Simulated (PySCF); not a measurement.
## C₈H₁₂O: NMR shielding calculation

- system: C₈H₁₂O
- method: GIAO B97-2/pcSseg-1 NMR shielding, non-relativistic, gas phase (PySCF 2.14.0)

The geometry comes from this level: GFN2-xTB. Figures and captions count atoms from 1; the log counts them from 0 in places.

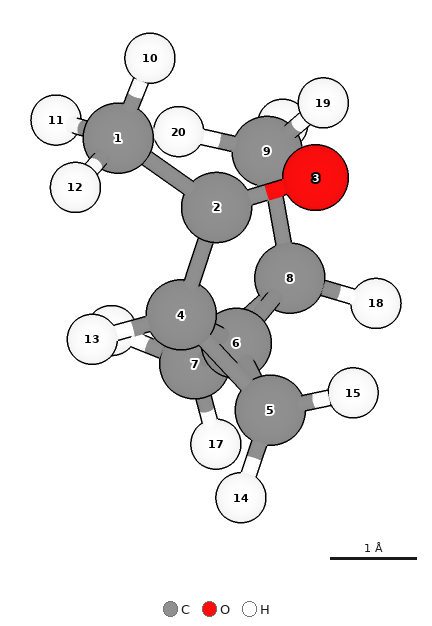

Figure 1. The structure as given in the input (ball-and-stick view, seen at an oblique angle; atoms are numbered from 1 in the order of the input).

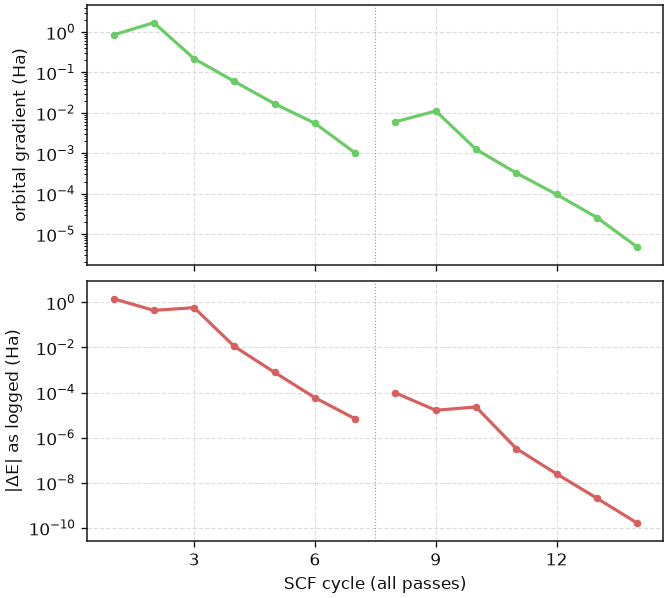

Figure 2. Convergence of the self-consistent field: orbital gradient and size of the energy change against the SCF cycle. The dotted line marks the change from a coarse to the final integration grid. The first 7 cycles use a coarse grid, the final grid takes over at cycle 8, and the field converges after 14 cycles in all.

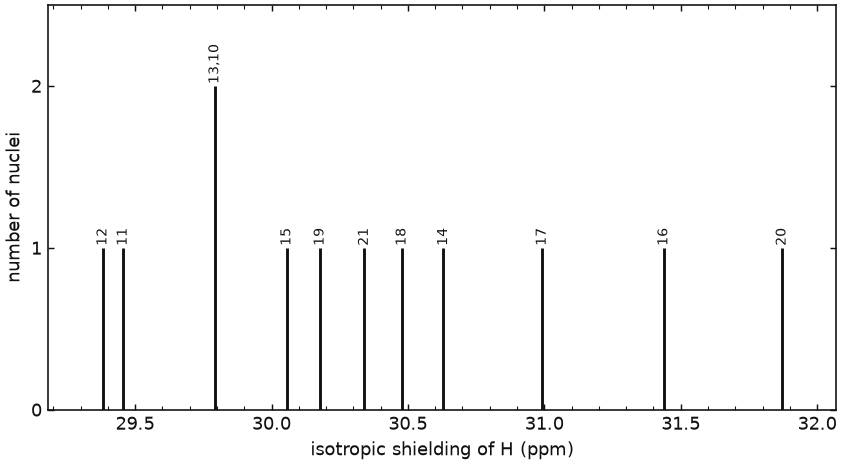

Figure 3. Isotropic shieldings of the hydrogen nuclei in this fixed geometry, labelled by atom number; shielding grows to the right, so chemical shift grows to the left. The least shielded is H12 (29.4 ppm), the most shielded H20 (31.9 ppm).

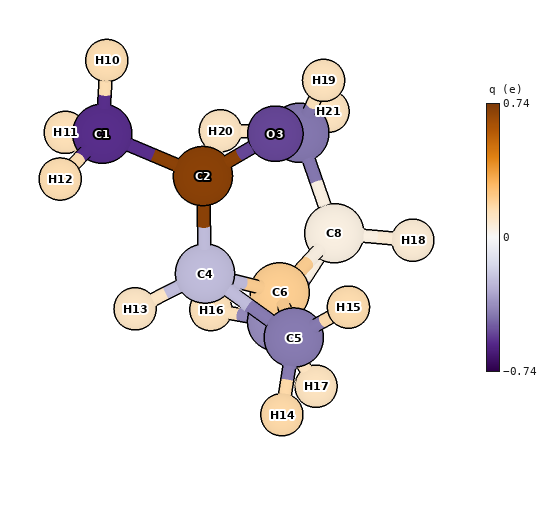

Figure 4. ESP-fitted charges, as the colour of each atom (ball-and-stick view, seen at a tilt; atoms are numbered from 1 in the order of the input). By element: C −0.57 to +0.70, O −0.53 and H +0.08 to +0.17 e.

The input that produced these results follows, with the program's output.

The input:
```
{"job": {"xc": "B97-2", "basis": "pcSseg-1", "kind": "nmr", "pop": true}, "charge": 0, "multiplicity": 1}
C      2.431543    -0.382530     1.455658
C      1.224134     0.481397     1.173040
O      0.576070     1.001778     2.050146
C      0.904163     0.631414    -0.267453
C      0.078330     1.844183    -0.690857
C     -0.528803     0.509616    -0.689767
C     -1.282618    -0.368740    -1.612748
C     -1.736319    -0.173644    -0.178900
C     -1.608206    -1.305438     0.809686
H      2.561250    -0.504987     2.527420
H      2.309079    -1.356134     0.986089
H      3.318803     0.087742     1.035936
H      1.657520     0.265026    -0.954506
H      0.326460     2.315721    -1.630896
H     -0.193159     2.526938     0.101904
H     -0.853281    -1.323838    -1.880710
H     -1.853355     0.088993    -2.407980
H     -2.614268     0.443529    -0.023798
H     -1.496228    -0.910156     1.817228
H     -0.736792    -1.915231     0.581040
H     -2.493244    -1.938694     0.781369
```

The first line tells a small driver script what to run in PySCF; the rest is the geometry in Å.

Launch command:
```bash
OMP_NUM_THREADS=1 python <driver script> task.json out
```

Output:
```
coarse grid: 17216 points
cycle   1  E = -386.8515876456  dE =  1.445e+00  |g| = 8.479e-01  |ddm| = 4.096e+00
cycle   2  E = -386.4125425965  dE =  4.390e-01  |g| = 1.707e+00  |ddm| = 2.883e+00
cycle   3  E = -386.9931205245  dE = -5.806e-01  |g| = 2.191e-01  |ddm| = 2.311e+00
cycle   4  E = -387.0041644399  dE = -1.104e-02  |g| = 6.000e-02  |ddm| = 2.449e-01
cycle   5  E = -387.0049409920  dE = -7.766e-04  |g| = 1.681e-02  |ddm| = 6.836e-02
cycle   6  E = -387.0049996556  dE = -5.866e-05  |g| = 5.536e-03  |ddm| = 2.001e-02
cycle   7  E = -387.0050064389  dE = -6.783e-06  |g| = 1.021e-03  |ddm| = 6.164e-03
final grid: 165336 points
cycle   8  E = -387.0600055338  dE = -9.563e-05  |g| = 6.036e-03  |ddm| = 4.820e-02
cycle   9  E = -387.0599892492  dE =  1.628e-05  |g| = 1.117e-02  |ddm| = 1.498e-02
cycle  10  E = -387.0600120408  dE = -2.279e-05  |g| = 1.258e-03  |ddm| = 1.029e-02
cycle  11  E = -387.0600123656  dE = -3.248e-07  |g| = 3.266e-04  |ddm| = 1.372e-03
cycle  12  E = -387.0600123901  dE = -2.455e-08  |g| = 9.643e-05  |ddm| = 3.982e-04
cycle  13  E = -387.0600123922  dE = -2.048e-09  |g| = 2.589e-05  |ddm| = 1.149e-04
cycle  14  E = -387.0600123923  dE = -1.620e-10  |g| = 4.835e-06  |ddm| = 3.354e-05
converged SCF energy = -387.0600123923

GIAO shielding tensors (ppm)
atom      isotropic    diamagn.    paramagn.     s11        s22        s33       span
  0 C      151.405     252.771    -101.366    131.359    132.477    190.379     59.020
  1 C      -22.464     248.404    -270.867   -102.248    -68.666    103.523    205.771
  2 O     -278.344     403.451    -681.794   -819.904   -381.290    366.163   1186.067
  3 C      156.360     256.519    -100.158    122.152    145.571    201.358     79.205
  4 C      166.101     253.893     -87.792    146.280    163.667    188.355     42.075
  5 C      154.485     253.225     -98.740     93.324    175.269    194.862    101.538
  6 C      170.711     253.964     -83.253    145.954    162.715    203.464     57.510
  7 C      168.078     252.149     -84.070    139.739    162.394    202.102     62.362
  8 C      166.592     247.835     -81.243    148.018    165.314    186.445     38.427
  9 H       29.804      28.675       1.129     26.508     27.612     35.293      8.785
 10 H       29.455      31.667      -2.212     26.356     29.963     32.048      5.692
 11 H       29.381      28.745       0.636     26.038     28.670     33.435      7.397
 12 H       29.778      35.124      -5.346     23.923     29.274     36.138     12.214
 13 H       30.630      32.213      -1.583     24.991     26.948     39.949     14.958
 14 H       30.056      32.881      -2.826     24.460     27.922     37.785     13.324
 15 H       31.437      32.910      -1.473     25.563     29.559     39.189     13.626
 16 H       30.991      31.644      -0.653     25.110     27.548     40.315     15.204
 17 H       30.477      32.000      -1.523     24.039     28.150     39.244     15.205
 18 H       30.177      31.470      -1.293     24.819     29.379     36.334     11.515
 19 H       31.870      32.761      -0.891     27.675     30.855     37.081      9.406
 20 H       30.339      28.529       1.810     25.582     27.400     38.035     12.453
```

Results in brief:

```json
{"quantity": "outcome", "value": "converged"}
{"quantity": "total energy", "value": "−387.060012 hartree"}
{"quantity": "HOMO", "value": "−6.80 eV"}
{"quantity": "LUMO", "value": "−0.42 eV"}
{"quantity": "dipole moment", "value": "2.63 D"}
{"quantity": "isotropic shielding, C", "value": "−22.5 to 170.7 ppm"}
{"quantity": "isotropic shielding, O", "value": "−278.3 ppm"}
{"quantity": "isotropic shielding, H", "value": "29.4 to 31.9 ppm"}
{"quantity": "hardware", "value": "1 CPU thread, shared host"}
{"quantity": "wall time", "value": "36 s"}
{"quantity": "peak memory", "value": "0.96 GiB"}
```

Hardware: one thread of Intel Xeon Platinum 8581C. The machine was shared with other jobs.
